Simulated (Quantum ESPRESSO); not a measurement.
# Ta (Im-3m): from the cell to the phonon bands

How does Ta (Im-3m) vibrate, and is this structure a minimum?

Main program and level: Quantum ESPRESSO 7.5; DFT LDA, scalar-relativistic, plane waves, PseudoDojo norm-conserving pseudopotentials.

### Step 1. The starting structure

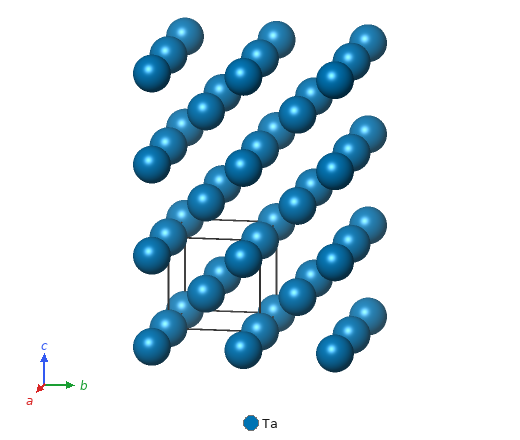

Start, viewed slightly off an axis; tantalum blue. 2×2×3 cells are drawn. This picture shows the conventional cell, with its axes. Some periodic images of atoms are drawn too.

### Step 2. A probe with smearing

Before anything dear is run, a loose run with smearing shows whether this is a metal and how far the cell is from rest.

File probe.in:

```
 &control
    calculation='scf',
    prefix='x',
    outdir='./tmp',
    pseudo_dir='./pseudo',
    tprnfor=.true.,
    tstress=.true.,
    verbosity='high',
 /
 &system
    ibrav=0,
    nat=1,
    ntyp=1,
    ecutwfc=64.0,
    occupations='smearing',
    smearing='gaussian',
    degauss=0.01,
 /
 &electrons
    conv_thr=1.0d-07,
    mixing_beta=0.7,
    electron_maxstep=100,
 /
ATOMIC_SPECIES
 Ta    180.9479  Ta.upf
CELL_PARAMETERS angstrom
     1.651280000    1.651280000    1.651280000
    -1.651280000    1.651280000    1.651280000
    -1.651280000   -1.651280000    1.651280000
ATOMIC_POSITIONS crystal
 Ta     0.000000000   0.000000000   0.000000000
K_POINTS automatic
 8 8 8 0 0 0
```

Command:

```sh
OMP_NUM_THREADS=1 mpirun -n 4 pw.x -nk 4 -in probe.in > probe.out
```

Output:

```text
[banners, grids, parts of the stress and lines that vanish by symmetry left out]
Program PWSCF v.7.5
     Message from routine setup:
     using ibrav=0 with symmetry is DISCOURAGED, use correct ibrav instead
[...]
kinetic-energy cutoff     =      64.0000  Ry
     charge density cutoff     =     256.0000  Ry
     scf convergence threshold =      1.0E-07
[...]
Exchange-correlation= SLA  PW   NOGX NOGC
                           (   1   4   0   0   0   0   0)
[...]
48 Sym. Ops., with inversion, found
[...]
(     0          1          0      )
                  (     0          0          1      )
[...]
(  0.0000000  1.0000000  0.0000000 )
                  (  0.0000000  0.0000000  1.0000000 )
[...]
(     1         -1          1      )
                  (     1          0          0      )
[...]
(  1.0000000 -0.0000000  0.0000000 )
                  (  0.0000000 -1.0000000  0.0000000 )
[...]
(     1          0          0      )
                  (     0          0         -1      )
[...]
( -1.0000000  0.0000000  0.0000000 )
                  ( -0.0000000  1.0000000  0.0000000 )
[...]
number of k points=    29  Gaussian smearing, width (Ry)=  0.0100
[...]
End of self-consistent calculation
[...]
the Fermi energy is    18.0907 ev
!    total energy              =    -130.32814352 Ry
[...]
convergence has been achieved in   5 iterations
[...]
atom    1 type  1   force =     0.00000000    0.00000000    0.00000000
[...]
Total force =     0.000000     Total SCF correction =     0.000000
[...]
total   stress  (Ry/bohr**3)                   (kbar)     P=     -118.64
[...]
XML data file, charge density, pseudopotentials, collected wavefunctions

   JOB DONE.
```

The job ended after 1.7 s (4 MPI ranks of Arm Neoverse V1, shared host).

This step gave:

- volume per atom: 18.01 Å³
- pressure: -11.86 GPa
- gap on the k-mesh: 0 eV

No gap opens on this mesh, so smearing is kept; the start stands at -12 GPa.

### Step 3. Relaxation

The relaxation runs at a cutoff a fifth above that of the response, since stress converges more slowly with the basis than frequencies do. Forces and stress are brought to rest with tight thresholds.

File relax.in:

```
 &control
    calculation='vc-relax',
    prefix='x',
    outdir='./tmp',
    pseudo_dir='./pseudo',
    tprnfor=.true.,
    tstress=.true.,
    forc_conv_thr=2.0d-05,
    etot_conv_thr=1.0d-07,
    nstep=40,
 /
 &system
    ibrav=0,
    nat=1,
    ntyp=1,
    ecutwfc=77,
    occupations='smearing',
    smearing='mv',
    degauss=0.02,
 /
 &electrons
    conv_thr=1.0d-11,
    mixing_beta=0.7,
    electron_maxstep=100,
 /
 &ions
 /
 &cell
    press_conv_thr=0.2,
 /
ATOMIC_SPECIES
 Ta    180.9479  Ta.upf
CELL_PARAMETERS angstrom
     1.651280000    1.651280000    1.651280000
    -1.651280000    1.651280000    1.651280000
    -1.651280000   -1.651280000    1.651280000
ATOMIC_POSITIONS crystal
 Ta     0.000000000   0.000000000   0.000000000
K_POINTS automatic
 16 16 16 0 0 0
```

Command:

```sh
OMP_NUM_THREADS=1 mpirun -n 4 pw.x -nk 4 -in relax.in > relax.out
```

Output:

```text
[banners, grids, parts of the stress and lines that vanish by symmetry left out]
[banner, memory and clock lines left out]
Program PWSCF v.7.5

[...]
kinetic-energy cutoff     =      77.0000  Ry
     charge density cutoff     =     308.0000  Ry
     scf convergence threshold =      1.0E-11
[...]
energy convergence thresh.=      1.0E-07
     force convergence thresh. =      2.0E-05
     press convergence thresh. =      2.0E-01
     Exchange-correlation= SLA  PW   NOGX NOGC
                           (   1   4   0   0   0   0   0)
[...]
48 Sym. Ops., with inversion, found
[...]
number of k points=   145  Marzari-Vanderbilt smearing, width (Ry)=  0.0200
[...]
End of self-consistent calculation
[...]
the Fermi energy is    18.0872 ev
!    total energy              =    -130.32530065 Ry
[...]
convergence has been achieved in   8 iterations
[...]
atom    1 type  1   force =     0.00000000    0.00000000    0.00000000
     Total force =     0.000000     Total SCF correction =     0.000000
[...]
total   stress  (Ry/bohr**3)                   (kbar)     P=     -102.23
[...]
number of bfgs steps    =   0
[...]
CELL_PARAMETERS (angstrom)
[...]
ATOMIC_POSITIONS (crystal)
Ta               0.0000000000        0.0000000000        0.0000000000
[...]
New effective cutoffs (rho, wfc):  317.02   79.74
[...]
End of self-consistent calculation
[...]
the Fermi energy is    19.2130 ev
!    total energy              =    -130.32755855 Ry
[...]
convergence has been achieved in   6 iterations
[...]
atom    1 type  1   force =     0.00000000    0.00000000    0.00000000
     Total force =     0.000000     Total SCF correction =     0.000000
[...]
total   stress  (Ry/bohr**3)                   (kbar)     P=       -0.33
[...]
number of bfgs steps    =   1
[...]
CELL_PARAMETERS (angstrom)
[...]
ATOMIC_POSITIONS (crystal)
Ta               0.0000000000        0.0000000000        0.0000000000
[...]
New effective cutoffs (rho, wfc):  317.06   79.75
[...]
End of self-consistent calculation
[...]
the Fermi energy is    19.2166 ev
!    total energy              =    -130.32755857 Ry
[...]
convergence has been achieved in   4 iterations
[...]
atom    1 type  1   force =     0.00000000    0.00000000    0.00000000
     Total force =     0.000000     Total SCF correction =     0.000000
[...]
total   stress  (Ry/bohr**3)                   (kbar)     P=        0.03
[...]
bfgs converged in   3 scf cycles and   2 bfgs steps
[...]
End of BFGS Geometry Optimization
     Final enthalpy           =    -130.3275585718 Ry
     File ./tmp/x.bfgs deleted, as requested
[...]
CELL_PARAMETERS (angstrom)
[...]
ATOMIC_POSITIONS (crystal)
Ta               0.0000000000        0.0000000000        0.0000000000
[...]
Final scf calculation at the relaxed structure.
[...]
kinetic-energy cutoff     =      77.0000  Ry
     charge density cutoff     =     308.0000  Ry
     scf convergence threshold =      1.0E-13
[...]
press convergence thresh. =      2.0E-01
     Exchange-correlation= SLA  PW   NOGX NOGC
                           (   1   4   0   0   0   0   0)
[...]
48 Sym. Ops., with inversion, found
[...]
number of k points=   145  Marzari-Vanderbilt smearing, width (Ry)=  0.0200
[...]
c_bands:  1 eigenvalues not converged
     c_bands:  1 eigenvalues not converged
     c_bands:  1 eigenvalues not converged
[...]
End of self-consistent calculation
[...]
the Fermi energy is    19.2166 ev
!    total energy              =    -130.32755638 Ry
[...]
convergence has been achieved in   9 iterations
[...]
atom    1 type  1   force =     0.00000000    0.00000000    0.00000000
     Total force =     0.000000     Total SCF correction =     0.000000
[...]
total   stress  (Ry/bohr**3)                   (kbar)     P=        0.02
[...]
XML data file, charge density, pseudopotentials, collected wavefunctions
```

The job ended after 24 s (4 MPI ranks; 94 s of CPU time).

Step by step:

```
step  energy less that of the first step (eV)  largest force (eV/Å)  pressure (GPa)  volume (Å³)
   1                                   0.0000                0.0000          -10.22        18.01
   2                                  -0.0307                0.0000           -0.03        17.09
   3                                  -0.0307                0.0000            0.00        17.09
   4                                  -0.0307                0.0000            0.00        17.09
```

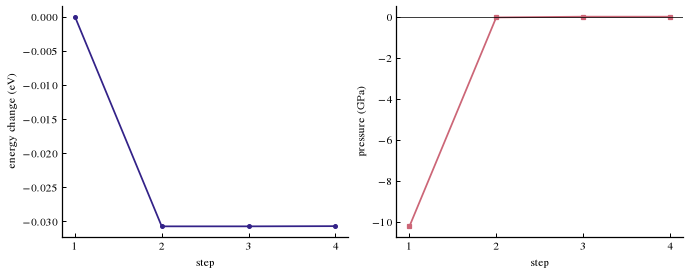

Energy and pressure along the relaxation.

| conventional cell, symmetrised | before | after | change |
| --- | --- | --- | --- |
| a (Å) | 3.303 | 3.245 | -1.7 % |
| b (Å) | 3.303 | 3.245 | -1.7 % |
| c (Å) | 3.303 | 3.245 | -1.7 % |
| volume (Å³/atom) | 18.01 | 17.09 | -5.1 % |

The relaxed structure:

```
Ta
1.0
     1.62250    1.62250    1.62250
    -1.62250    1.62250    1.62250
    -1.62250   -1.62250    1.62250
Ta
1
Direct
  0.00000 0.00000 0.00000
```

The last row of the table of steps is pw.x's closing run on a basis chosen anew for the final cell, so its energy can jump.

Read from the output:

```yaml
volume_per_atom: 17.09 Å³
pressure: 0.002 GPa
```

The volume changes by -5.1 % from the cell with which this run began.

### Step 4. Self-consistent run for the response

The response is built on this ground state, so it is converged far tighter than an energy would need. Smearing stays on, as the first look found no gap above 0.3 eV.

File scf.in:

```
 &control
    calculation='scf',
    prefix='x',
    outdir='./tmp',
    pseudo_dir='./pseudo',
    tprnfor=.true.,
    tstress=.true.,
 /
 &system
    ibrav=0,
    nat=1,
    ntyp=1,
    ecutwfc=64.0,
    occupations='smearing',
    smearing='mv',
    degauss=0.02,
 /
 &electrons
    conv_thr=1.0d-12,
    mixing_beta=0.7,
    electron_maxstep=100,
 /
ATOMIC_SPECIES
 Ta    180.9479  Ta.upf
CELL_PARAMETERS angstrom
     1.622502673    1.622502673    1.622502673
    -1.622502673    1.622502673    1.622502673
    -1.622502673   -1.622502673    1.622502673
ATOMIC_POSITIONS crystal
 Ta     0.000000000   0.000000000   0.000000000
K_POINTS automatic
 16 16 16 0 0 0
```

Command:

```sh
OMP_NUM_THREADS=1 mpirun -n 4 pw.x -nk 4 -in scf.in > scf.out
```

Output:

```text
[banners, grids, parts of the stress and lines that vanish by symmetry left out]
[banner, memory and clock lines left out]
Program PWSCF v.7.5

[...]
kinetic-energy cutoff     =      64.0000  Ry
     charge density cutoff     =     256.0000  Ry
     scf convergence threshold =      1.0E-12
[...]
Exchange-correlation= SLA  PW   NOGX NOGC
                           (   1   4   0   0   0   0   0)
[...]
48 Sym. Ops., with inversion, found
[...]
number of k points=   145  Marzari-Vanderbilt smearing, width (Ry)=  0.0200
[...]
End of self-consistent calculation
[...]
the Fermi energy is    19.2166 ev
!    total energy              =    -130.32752457 Ry
[...]
convergence has been achieved in   8 iterations
[...]
atom    1 type  1   force =     0.00000000    0.00000000    0.00000000
     Total force =     0.000000     Total SCF correction =     0.000000
[...]
total   stress  (Ry/bohr**3)                   (kbar)     P=       -0.10
[...]
XML data file, charge density, pseudopotentials, collected wavefunctions
```

Run time: 6.9 s. Hardware: 4 MPI ranks.

Numbers from this step:

```
pressure : -0.01 GPa
```

The cell stands at -0.01 GPa, close enough for phonons.

[end of part 1 of 3]

[Host names and launcher messages were left out of these logs when they were recorded.]

[Logs are printed without paths, hosts, clocks, repeated set-up lines and the standing remarks that a program may print on its own settings, such as how far it seeks lower states.]

[Hosts, paths, dates, database ids (printed as entryN), source tags and the programs' standing remarks are cut or masked in the printed files.]
